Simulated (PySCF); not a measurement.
# C5H12S (neopentyl mercaptan) at 6 levels

Aim: a comparison of 6 runs (B2PLYP/6-31G*, B3LYP/6-31G*, CAM-B3LYP/6-31G*, M06-L/6-31G*, PBE0/6-31G*, SCS-MP2/6-31G*) of C5H12S (neopentyl mercaptan). Input form: a Python script.

Program for the calculation: PySCF 2.14.0.

1 further run of the same task is left out (set aside as unsound or not needed).

## 1. The structure to begin with

C5H12S has 18 atoms, charge 0, and is taken as a singlet. As SMILES, `CC(C)(C)CS`. The S6–H18 distance was set to 2.926 Å, away from the relaxed value. At this shape a bond of the SMILES string is far longer than usual.

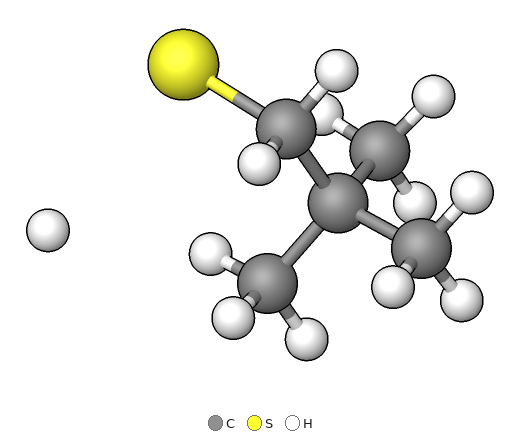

Viewed from a chosen angle; carbon grey, sulfur yellow, hydrogen white.

## 2. A single-point energy at B2PLYP/6-31G(d) (spherical functions) (run 1)

calc.py

```python
from pyscf import gto, dft, mp

mol = gto.M(
    atom='''
C    0.123035   0.074843  -0.490563
C    0.958215   1.338173  -0.275963
C    2.323005   0.949773   0.302187
C    1.150235   2.064933  -1.606703
C    0.281205   2.271403   0.735087
S   -1.374935   2.873193   0.254587
H    0.659505  -0.622927  -1.129053
H   -0.821945   0.312973  -0.973903
H   -0.081675  -0.419067   0.457967
H    2.930965   1.833383   0.483347
H    2.854335   0.305703  -0.394353
H    2.205555   0.414713   1.242227
H    1.794645   2.932083  -1.479633
H    1.604395   1.401943  -2.338733
H    0.193045   2.404393  -1.995493
H    0.181905   1.789463   1.707977
H    0.869235   3.181543   0.854607
H   -2.784090   0.344180   0.682110
''',
    max_memory=1860,
    basis='6-31g*',
    verbose=3,
)

myscf = dft.RKS(mol)
myscf.xc = '0.53*HF + 0.47*B88, 0.73*LYP'
myscf.conv_tol = 1e-10
myscf.grids.level = 5
myscf.kernel()
if not myscf.converged:
    myscf = myscf.newton().run(myscf.mo_coeff, myscf.mo_occ)

pt = mp.MP2(myscf, frozen=10).run()
etot = myscf.e_tot + 0.27 * pt.e_corr
print('PT2 part  %.8f' % (0.27 * pt.e_corr))
print('E = %.10f Eh' % etot)
```

The run is started by

```bash
$ OMP_NUM_THREADS=1 python calc.py
```

Log:

```text
converged SCF energy = -595.069570469714
E(RMP2) = -596.114655087134  E_corr = -1.04508461741966
E(SCS-RMP2) = -596.120586110266  E_corr = -1.05101564055178
PT2 part  -0.28217285
E = -595.3517433164 Eh
```

It took 88 s on 1 thread of Intel Xeon at 2.70GHz, shared host; peak memory 0.63 GiB.

## 3. The energy at B3LYP/6-31G(d) (spherical functions) (run 2)

calc.py

```python
from pyscf import gto, dft

molecule = gto.Mole()
molecule.atom = [
    ('C', (0.123035, 0.074843, -0.490563)),
    ('C', (0.958215, 1.338173, -0.275963)),
    ('C', (2.323005, 0.949773, 0.302187)),
    ('C', (1.150235, 2.064933, -1.606703)),
    ('C', (0.281205, 2.271403, 0.735087)),
    ('S', (-1.374935, 2.873193, 0.254587)),
    ('H', (0.659505, -0.622927, -1.129053)),
    ('H', (-0.821945, 0.312973, -0.973903)),
    ('H', (-0.081675, -0.419067, 0.457967)),
    ('H', (2.930965, 1.833383, 0.483347)),
    ('H', (2.854335, 0.305703, -0.394353)),
    ('H', (2.205555, 0.414713, 1.242227)),
    ('H', (1.794645, 2.932083, -1.479633)),
    ('H', (1.604395, 1.401943, -2.338733)),
    ('H', (0.193045, 2.404393, -1.995493)),
    ('H', (0.181905, 1.789463, 1.707977)),
    ('H', (0.869235, 3.181543, 0.854607)),
    ('H', (-2.784090, 0.344180, 0.682110)),
]
molecule.charge = 0
molecule.verbose = 3
molecule.max_memory = 1860
molecule.basis = '6-31g*'
molecule.build()

mf = dft.RKS(molecule)
mf.xc = 'b3lyp'
mf.grids.level = 5
mf.conv_tol = 1e-10
mf.kernel()
if not mf.converged:
    mf = mf.newton().run(mf.mo_coeff, mf.mo_occ)

e_final = mf.e_tot
print(f'total energy: {e_final:.8f} hartree')
```

The run is started by

```bash
$ OMP_NUM_THREADS=1 python calc.py
```

Log:

```text
converged SCF energy = -595.782561568499
total energy: -595.78256157 hartree
```

Run time: 87 s. Hardware: 1 thread of Intel Xeon at 2.70GHz, shared host; peak memory 0.63 GiB.

Runs 3 to 4 aren't shown in full; the table further down has their settings and results.

## 4. A single-point energy at PBE0/6-31G(d) (spherical functions) (run 5)

job.py

```python
from pyscf import gto, dft

mol = gto.Mole()
mol.atom = [
    ('C', (0.123035, 0.074843, -0.490563)),
    ('C', (0.958215, 1.338173, -0.275963)),
    ('C', (2.323005, 0.949773, 0.302187)),
    ('C', (1.150235, 2.064933, -1.606703)),
    ('C', (0.281205, 2.271403, 0.735087)),
    ('S', (-1.374935, 2.873193, 0.254587)),
    ('H', (0.659505, -0.622927, -1.129053)),
    ('H', (-0.821945, 0.312973, -0.973903)),
    ('H', (-0.081675, -0.419067, 0.457967)),
    ('H', (2.930965, 1.833383, 0.483347)),
    ('H', (2.854335, 0.305703, -0.394353)),
    ('H', (2.205555, 0.414713, 1.242227)),
    ('H', (1.794645, 2.932083, -1.479633)),
    ('H', (1.604395, 1.401943, -2.338733)),
    ('H', (0.193045, 2.404393, -1.995493)),
    ('H', (0.181905, 1.789463, 1.707977)),
    ('H', (0.869235, 3.181543, 0.854607)),
    ('H', (-2.784090, 0.344180, 0.682110)),
]
mol.spin = 0
mol.max_memory = 1860
mol.charge = 0
mol.basis = '6-31g*'
mol.verbose = 3
mol.build()

mf = dft.RKS(mol)
mf.xc = 'pbe0'
mf.grids.level = 5
mf.conv_tol = 1e-10
mf.kernel()
if not mf.converged:
    mf = mf.newton().run(mf.mo_coeff, mf.mo_occ)

energy = mf.e_tot
print('Final energy', energy)
```

The run is started by

```bash
$ OMP_NUM_THREADS=1 python job.py
```

Log:

```text
converged SCF energy = -595.370520595773
Final energy -595.3705205957726
```

Run time: 76 s. Hardware: 1 thread of Intel Xeon at 2.70GHz, shared host; peak memory 0.63 GiB.

## 5. The energy at SCS-MP2/6-31G(d) (spherical functions) (run 6)

mol.xyz

```xyz
18
C5H12S
C      0.123035     0.074843    -0.490563
C      0.958215     1.338173    -0.275963
C      2.323005     0.949773     0.302187
C      1.150235     2.064933    -1.606703
C      0.281205     2.271403     0.735087
S     -1.374935     2.873193     0.254587
H      0.659505    -0.622927    -1.129053
H     -0.821945     0.312973    -0.973903
H     -0.081675    -0.419067     0.457967
H      2.930965     1.833383     0.483347
H      2.854335     0.305703    -0.394353
H      2.205555     0.414713     1.242227
H      1.794645     2.932083    -1.479633
H      1.604395     1.401943    -2.338733
H      0.193045     2.404393    -1.995493
H      0.181905     1.789463     1.707977
H      0.869235     3.181543     0.854607
H     -2.784090     0.344180     0.682110
```

run.py

```python
from pyscf import gto, scf, mp

system = gto.M(
    atom='mol.xyz',
    spin=0,
    verbose=4,
    basis='6-31g*',
    max_memory=1860,
)

calc0 = scf.RHF(system)
calc0.conv_tol = 1e-10
calc0.kernel()
if not calc0.converged:
    calc0 = calc0.newton().run(calc0.mo_coeff, calc0.mo_occ)

pt = mp.MP2(calc0, frozen=10).run()
e_final = calc0.e_tot + 1.2 * pt.e_corr_os + pt.e_corr_ss / 3
print('E = %.10f Eh' % e_final)
```

The run is started by

```bash
$ OMP_NUM_THREADS=1 python run.py
```

Log:

```text
PySCF version 2.14.0

[... 84 lines left out ...]
converged SCF energy = -593.622386859197
[... 1 line left out ...]
******** <class 'pyscf.mp.mp2.RMP2'> ********
nocc = 19, nmo = 102
frozen orbitals 10
E(RMP2) = -594.450920549823  E_corr = -0.828533690626004
E(SCS-RMP2) = -594.452372882836  E_corr = -0.829986023638901
E_corr(same-spin) = -0.18952431359112
E_corr(oppo-spin) = -0.639009377034884
E = -594.4523728828 Eh
```

Run time: 6.9 s. Hardware: 1 thread of Intel Xeon at 2.70GHz, shared host; peak memory 0.36 GiB.

## 6. Overview of the runs

| run | level | frozen core orbitals | integration grid | energy (Eh) | dipole moment (D) of the reference | HOMO energy (eV) | LUMO energy (eV) | wall time |
| --- | --- | --- | --- | --- | --- | --- | --- | --- |
| 1 | B2PLYP/6-31G* (spherical functions) | 10 | 5 | -595.351743 | 1.96 | -7.79 | -3.65 | 88 s |
| 2 | B3LYP/6-31G* (spherical functions) | – | 5 | -595.782562 | 1.95 | -6.50 | -4.83 | 87 s |
| 3 | CAM-B3LYP/6-31G* (spherical functions) | – | 5 | -595.628237 | 1.91 | -8.13 | -3.72 | 2.7 min |
| 4 | M06-L/6-31G* (spherical functions) | – | 5 | -595.727104 | 2.05 | -5.75 | -5.44 | 2.5 min |
| 5 | PBE0/6-31G* (spherical functions) | – | 5 | -595.370521 | 1.97 | -6.74 | -4.69 | 76 s |
| 6 | SCS-MP2/6-31G* (spherical functions) | 10 | – | -594.452373 | 2.09 | -8.70 | -1.83 | 6.9 s |

## 7. Summary of results

| quantity | value |
| --- | --- |
| run 6: total energy | -594.45237 Eh |
| run 6: dipole moment (Hartree–Fock density) | 2.09 D |
| run 6: HOMO energy (Hartree–Fock orbitals) | -8.70 eV |
| run 6: LUMO energy (Hartree–Fock orbitals) | -1.83 eV |
| run 6: HOMO–LUMO gap (Hartree–Fock orbitals) | 6.86 eV |
| run 6: correlation energy (10 core orbitals frozen) | -830.0 mEh |

**Reading.** Over runs 1, 2, 3, 4, 5 the dipole moment (its size) runs from 1.91 D (CAM-B3LYP/6-31G*) to 2.05 D (M06-L/6-31G*). Over runs 1, 2, 3, 4, 5 the HOMO–LUMO gap runs from 0.31 eV (M06-L/6-31G*) to 4.41 eV (CAM-B3LYP/6-31G*). Totals of different functionals can't be ranked against each other. In runs 1, 2, 3, 4, 5, 6 a closed-shell determinant meets a far-stretched bond, which it describes badly. All runs together took 9.4 min, the longest 2.7 min.
